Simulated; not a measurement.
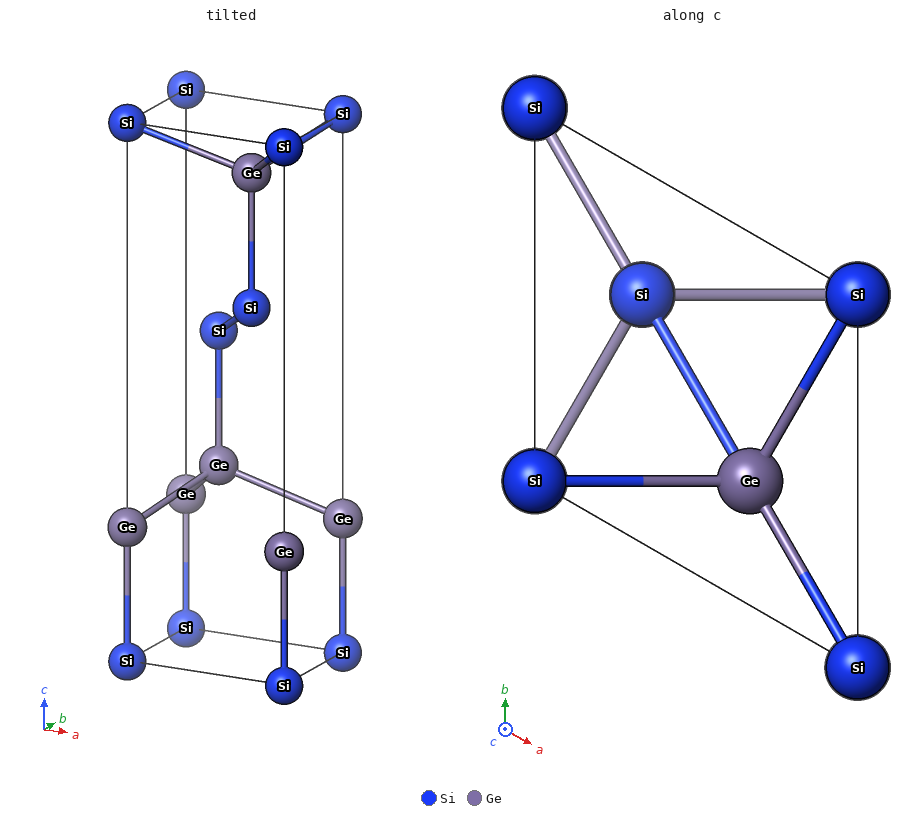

This ball-and-stick model is shown slightly off an axis and along the c axis. The parallelepiped is the conventional unit cell.

SiGe, space group P3m1 (No. 156), a = 3.93 Å, b = 3.93 Å, c = 9.60 Å, α = 90.00°, β = 90.00°, γ = 120.00°.

The calculation used difference of finished runs, DFT, PBE, plane waves, PAW, with a kinetic-energy cutoff of 420 eV.

> Metal or not?

A semiconductor at this level, with a gap of 0.48 eV.

Its origin is a structure type filled with these elements by a generator (whether the compound takes this form wasn't checked). Earlier steps of the study may have refined or changed the cell and positions. It was run through an electronic-structure code as a DFT input.
